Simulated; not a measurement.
**Band-structure calculation of Co2P2S**

Co2P2S (I4/mmm, 5 atoms in the cell), computed with DFT with LDA, PAW plane waves, no spin polarisation.

The structure is a generated one, with these elements put on the sites of a known structure type; it need not be a known phase. Figures and captions count atoms from 1; the log counts them from 0 in places.

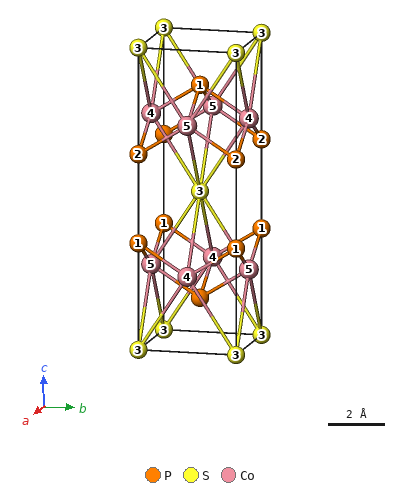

**Figure 1.** The structure (ball-and-stick view of the cell 2 times as large as that of the calculation, set on its symmetry axes, seen slightly off an axis; atoms are numbered from 1 in the order of the input).

Input file
```yaml
crystal:
  lattice:
    - [0.0, 3.651803, 0.0]
    - [3.651803, 0.0, 0.0]
    - [1.825901, 1.825901, -5.587432]
  atoms:
    - { symbol: P, position: [0.3525, 0.3525, 0.295] }
    - { symbol: P, position: [0.6475, 0.6475, 0.705] }
    - { symbol: S, position: [0.0, 0.0, 0.0] }
    - { symbol: Co, position: [0.75, 0.25, 0.5] }
    - { symbol: Co, position: [0.25, 0.75, 0.5] }
  symmetry: { tolerance: 0.0003 }
kpoints:
  mp_grid: { grid: [7, 7, 7], shift: [0, 0, 0] }
  band_path:
    path:
      - [0.0, 0.0, 0.0]
      - [0.5, 0.5, 0.5]
      - [0.5, 0.5, 0.25]
      - [0.0, 0.5, 0.0]
      - [0.0, 0.0, 0.0]
      - [0.0, 0.0, -0.5]
      - [0.0, 0.44660505, -0.27669748]
      - [0.0, 0.55339495, 0.27669748]
      - [0.0, 0.0, 0.0]
      - [0.5, 0.5, 0.5]
      - [0.44660505, 0.55339495, 0.5]
    npoints: 6
magnetization:
  spin_polarized: false
scf:
  occupations: { method: cold, width: 0.0141 }
  lower_state_search: "off"
  max_iter: 200
hamiltonian:
  pseudopotentials: { kind: paw }
  xc: lda
basis:
  ecutwfc: 420
  fft_grid_basis: typed
output:
  forces: true
  stress: true
  eigenvalues: true
  bader: true
  populations: true
  elf: true
  write_potential: true
  volumetric_format: npy
  dos:
    e_range: [-12, 8]
    de: 0.05
    projected: { site_lists: { Co: [Co], P: [P], S: [S] } }
checkpoint:
  read: saved_state
```

Run on 1 thread of an x86-64 CPU, shared host.

The program's output
```
Engine: dft, x86_64-unknown-linux-gnu
Pseudopotentials: kind: paw
Pseudopotential: P, paw, valence charge 5, recommended cutoff 420 eV (normal), P.paw
Pseudopotential: S, paw, valence charge 6, recommended cutoff 420 eV (normal), S.paw
Pseudopotential: Co, paw, valence charge 17, recommended cutoff 420 eV (normal), Co.paw
Functional definition: SPW92
  exchange = slater_x
  correlation = pw_c
Crystal: 5 atoms, lattice volume = 74.512 Å³
Basis set: ecut = 420 eV, 1455 PW (Γ)
Bands: 30, of which v1, the nominal top of the filled ones, is band 25 counted from 1 (24 counted from 0)
Symmetry: 16 space group operations
Space group: I4/mmm (ITA 139), of the structure as read, at distance tolerance 1.3e-3 Å
k-points: 40 of 343
Non-local potential: P, projectors of the file, l = 0: 2, l = 1: 2, l = 2: 2
Non-local potential: S, projectors of the file, l = 0: 2, l = 1: 2, l = 2: 2
Non-local potential: Co, projectors of the file, l = 0: 3, l = 1: 2, l = 2: 3, l = 3: 1
PAW form: soft (Blöchl's): semilocal exchange-correlation on the pseudo side does not see the compensation charge
PAW frozen core: P, regenerated for the run's functional, and the local potential with it (the file was generated under x = pbe(κ = 0.804, μ = 0.2195149727645171), c = pbe(β = 0.06672455060314922))
PAW frozen core: S, regenerated for the run's functional, and the local potential with it (the file was generated under x = pbe(κ = 0.804, μ = 0.2195149727645171), c = pbe(β = 0.06672455060314922))
PAW frozen core: Co, regenerated for the run's functional, and the local potential with it (the file was generated under x = pbe(κ = 0.804, μ = 0.2195149727645171), c = pbe(β = 0.06672455060314922))
PAW one-centre angular grid: P, 110 points (default); XC on 64 Gauss nodes
PAW one-centre angular grid: S, 110 points (default); XC on 64 Gauss nodes
PAW one-centre angular grid: Co, 590 points (default); XC on 64 Gauss nodes
Initial density: read from a saved state, or passed on in memory by an earlier SCF of this step, an earlier step, the calling program or the single point that the run made first
Initial wavefunctions: pseudopotential atomic-orbital guess
Functional: x = slater, c = lda
iter 1 solved again at ethr=2.19e-5 eV; its pass at ethr=3.10e-3 eV (dr2=1.10e-2 eV) is discarded
SCF iter   1: F=—  HF=-12446.678404 eV  |F-HF|=—  |Δ(HF+E_count)|=         —  Δρ=4.15e-3  dr2=1.18e-2  ethr=2.19e-5  ⟨swp⟩=2.2  Hψ=7673  notcnv=0
preconditioner: auto → Resta (q_TF=auto, 2.553 Å⁻¹)  ε∞=19.9  [insulator: Δε(μ)=0.016 eV  Ē_g=5.777 eV  σ=0.014 eV  W_gap=0.72  n_scr=24 (ndim 8)  ℏωp=25.1 eV  f_vac=0.000  D(μ)=10.74/eV (n_scr^D=156)  ε∞_Penn≈19.9]
SCF iter   2: F=—  HF=-12446.677612 eV  |F-HF|=—  |Δ(HF+E_count)|=   7.91e-4  S|Δr|=    0.00e0  Δρ=1.87e-3  dr2=2.94e-3  ethr=2.19e-5  ⟨swp⟩=2.0  Hψ=1360  notcnv=0
SCF iter   3: F=—  HF=-12446.677354 eV  |F-HF|=—  |Δ(HF+E_count)|=   2.59e-4  S|Δr|=    0.00e0  Δρ=5.01e-4  dr2=3.03e-4  ethr=5.88e-6  ⟨swp⟩=1.0  Hψ=1200  notcnv=0
SCF iter   4: F=—  HF=-12446.677339 eV  |F-HF|=—  |Δ(HF+E_count)|=   1.45e-5  S|Δr|=    0.00e0  Δρ=1.91e-4  dr2=5.73e-5  ethr=6.07e-7  ⟨swp⟩=1.0  Hψ=1200  notcnv=0
SCF iter   5: F=—  HF=-12446.677331 eV  |F-HF|=—  |Δ(HF+E_count)|=   8.42e-6  S|Δr|=    0.00e0  Δρ=4.18e-5  dr2=1.65e-6  ethr=1.15e-7  ⟨swp⟩=1.1  Hψ=1220  notcnv=0
SCF iter   6: F=—  HF=-12446.677331 eV  |F-HF|=—  |Δ(HF+E_count)|=   3.07e-8  S|Δr|=    0.00e0  Δρ=1.70e-5  dr2=2.53e-7  ethr=3.31e-9  ⟨swp⟩=2.1  Hψ=1668  notcnv=0
SCF iter   7: F=-12446.677331 eV  HF=-12446.677331 eV  |F-HF|=1.97e-8  |Δ(HF+E_count)|=   1.77e-8  S|Δr|=    0.00e0  Δρ=4.62e-6  dr2=2.28e-8  ethr=2.00e-10  ⟨swp⟩=8.7  Hψ=7747  notcnv=0
SCF 1 converged in 7 iterations: F = -12446.677331 eV  dr2 = 2.28e-8
  greatest PAW one-centre occupation: 1.001 electrons in one spin orbital (limit 2), on the Co atom at site 4 (counted from 0), in its partial waves of l = 1
NSCF: frozen V_eff on 61 k-points
SCF converged after 7 iterations
Stability not checked: this state was not tested for a lower state beside it, because cold or Methfessel-Paxton smearing, or corrected tetrahedra, fill the levels in a way that the test cannot read (fill_not_monotonic; see scf.lower_state_search)
Free energy (F): -12446.677331 eV
Harris-Foulkes:  -12446.677331 eV  (|F-HF|=1.97e-8)
Internal energy: -12446.677587 eV  (E = F + TS)
E sigma→0 (E₀):  -12446.677416 eV
Entropy (-TS):   0.000257 eV (0.051 meV/atom)
Fermi energy:    10.318865 eV
--- Per-component energies (eV) ---
  E_band       = -695.231128
  E_kinetic    = 1164.051671
  E_local      = -9795.255350  (includes V_loc(G=0)·N_el)
  E_nonlocal   = 1023.566196
  E_hartree    = 4271.216259
  E_xc         = -534.158952
  E_vxc        = -619.182120  (∫ρ·V_xc dr)
  E_paw        = -4559.040260  (= ΣΔE_a)
  E_vpaw       = -1010.861291  (= ΣTr[D̂ρ^β])
  E_aug_tail   = 0.000102  (compensation charges beyond the density's cutoff)
  E_ewald      = -4018.281654
  E_core_change = 1.224402  (= ΣΔE_core)
  E_smearing   = 0.000257  (= −TS)
  E_closure    = 0.000000  (closes the sum)
  Σ components = -12446.677331   (vs F -12446.677331, Δ=0.00e0)
--- Forces (eV/Å), atoms counted from 1 ---
  atom   1  P      0.00000004     0.00000004     0.82352400
  atom   2  P     -0.00000004    -0.00000004    -0.82352400
  atom   3  S      0.00000000    -0.00000000     0.00000000
  atom   4  Co    -0.00000000    -0.00000000    -0.00000000
  atom   5  Co     0.00000000     0.00000000     0.00000000
  max |Σ_I F_I| component: 1.39e-17 eV/Å
--- Stress (GPa, compression-positive) ---
       -8.099218       0.000000       0.000000
        0.000000      -8.099218       0.000000
        0.000000       0.000000      -2.442344
  P = ⅓ Tr σ = -6.2136 GPa (-62.136 kbar)
--- Band table (eV; the first three rows and the last of 40) ---
  k-point 0: bands = ["-83.8343", "-83.8095", "-47.7386", "-47.7386", "-47.6206", "-47.6206", "-47.3228", "-47.2962", "-3.3059", "-0.4628", "-0.1050", "5.1181", "5.9705", "6.0573", "6.0573", "6.8131", "7.4099", "7.4099", "9.1577", "9.4531", "9.6267", "9.6267", "9.7476", "10.1868", "10.1868", "10.2936", "10.4174", "14.3521", "14.3521", "14.4265"]
  k-point 1: bands = ["-83.8343", "-83.8095", "-47.7386", "-47.7386", "-47.6206", "-47.6206", "-47.3228", "-47.2962", "-3.2304", "-0.9205", "0.2484", "5.2286", "6.0175", "6.0922", "6.0922", "6.8134", "7.3439", "7.3439", "9.1433", "9.4536", "9.4745", "9.4745", "9.8420", "10.2936", "10.3050", "10.4414", "10.4414", "13.9952", "14.2818", "14.2818"]
  k-point 2: bands = ["-83.8343", "-83.8095", "-47.7386", "-47.7386", "-47.6206", "-47.6206", "-47.3228", "-47.2962", "-3.0088", "-1.5352", "0.5734", "5.5090", "6.1121", "6.1850", "6.1850", "6.8141", "7.1823", "7.1823", "9.1118", "9.2993", "9.2993", "9.4546", "9.8984", "10.2935", "10.3014", "10.8650", "10.8650", "12.9882", "14.0990", "14.0990"]
  k-point 39: bands = ["-83.8226", "-83.8214", "-47.7532", "-47.7474", "-47.6154", "-47.6095", "-47.3098", "-47.3085", "-1.0636", "-0.1984", "0.1984", "4.1965", "4.5193", "5.7254", "6.5408", "6.6021", "7.1021", "7.8821", "8.1319", "8.2457", "8.2567", "9.0886", "9.2166", "9.2863", "9.5449", "10.3443", "10.6265", "10.8601", "11.4915", "12.1612"]
--- Löwdin populations: 5 sites ---
  site symbol       q [e]
     0      P      4.9648
     1      P      4.9648
     2      S      6.2119
     3     Co     16.6300
     4     Co     16.6300
  spilling = 0.011969 (of n_electrons = 50.000000)
--- Bader charges: 5 sites ---
  site symbol  charge [e]  shift [e]
     0      P      0.0245     0.0093
     1      P      0.0244     0.0093
     2      S     -0.2940     0.0000
     3     Co      0.1225     0.0093
     4     Co      0.1226     0.0093
  estimated error of the sums over rays = 5.5e-4 e
```

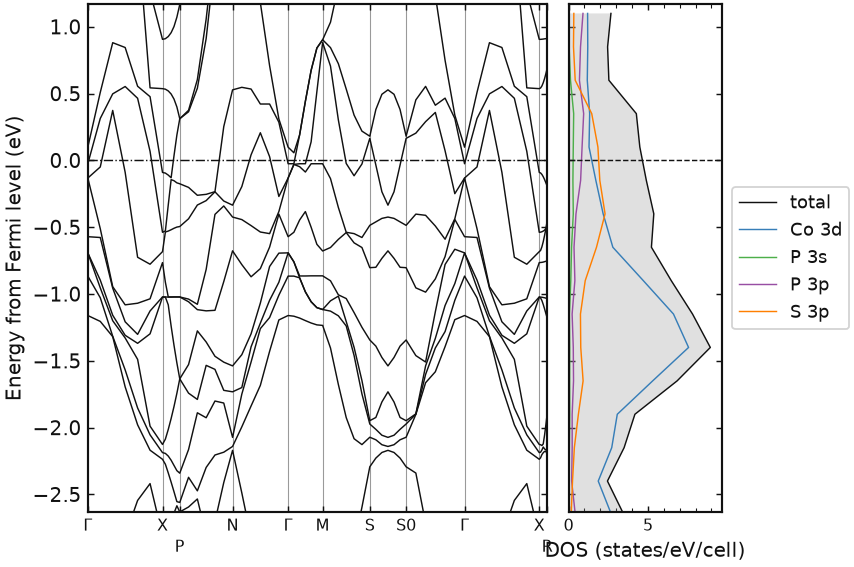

**Figure 2.** Band structure along Γ–X–P–N–Γ–M–S–S0–Γ–X–R and density of states (projected on Löwdin-orthogonalised atomic shells), with energies from the Fermi level. Bands cross the Fermi level: a metal at this level of theory.

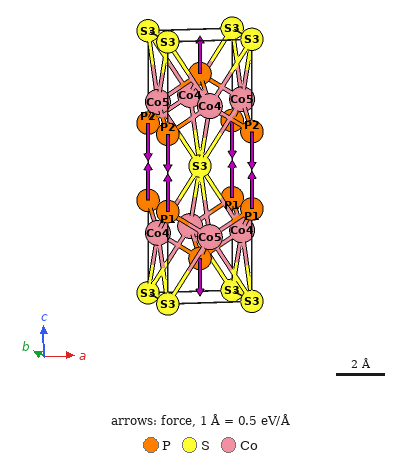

**Figure 3.** Forces on the atoms as pink arrows (ball-and-stick view of the cell 2 times as large as that of the calculation, set on its symmetry axes, seen slightly off an axis; atoms are numbered from 1 in the order of the input). The largest act on P1, P2 (0.82 eV/Å). The geometry is not a stationary point of this energy.

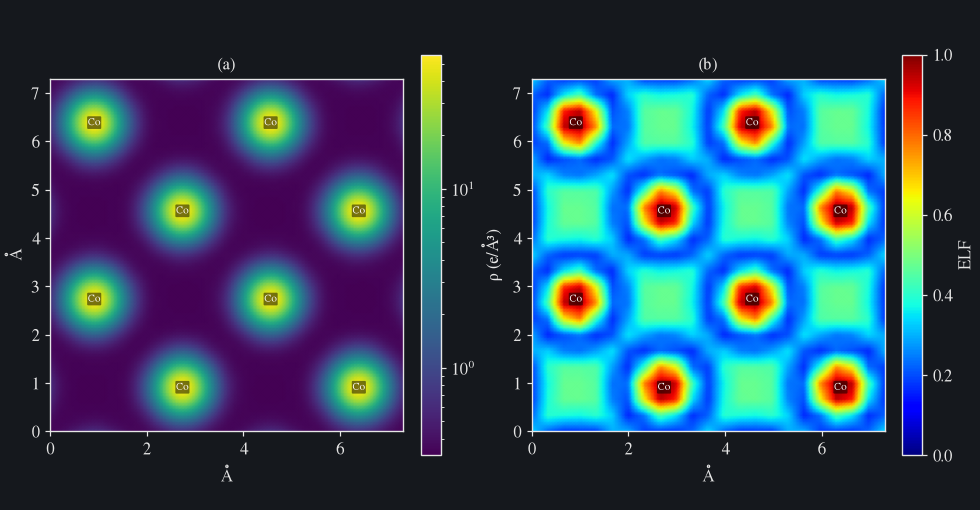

**Figure 4.** (a) valence pseudo-density; (b) electron localisation function on the plane of lattice vectors 1 and 2 of the input at fractional height 0.500 along vector 3, 2 × 2 cells, interpolated from points about 0.3 Å apart. The plane passes within 0.2 Å of Co sites. The density in this plane falls to 0.32 e/Å³ at its lowest. The fields are smooth PAW fields, not the true ones close to the nuclei.

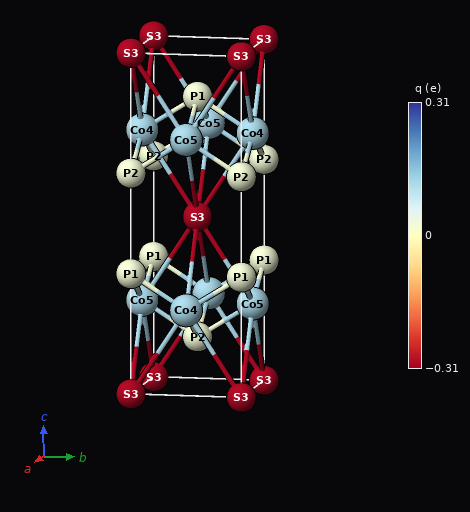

**Figure 5.** Bader charges, as the colour of each atom (ball-and-stick view of the cell 2 times as large as that of the calculation, set on its symmetry axes, seen slightly off an axis; atoms are numbered from 1 in the order of the input). By element: P +0.02, S −0.29 and Co +0.12 e.

Results in brief

- outcome: converged
- space group (tolerance 0.01 Å): I4/mmm (139)
- electrons treated: 50
- free energy: −12446.6773 eV
- Fermi energy: 10.319 eV
- pressure: −6.21 GPa
- electronic character: metal
- largest force (length of the vector): 0.824 eV/Å
- wall time: 70 s
- peak memory: 0.44 GiB

Notes

The run has no spin polarisation, so a magnetic state may lie lower.
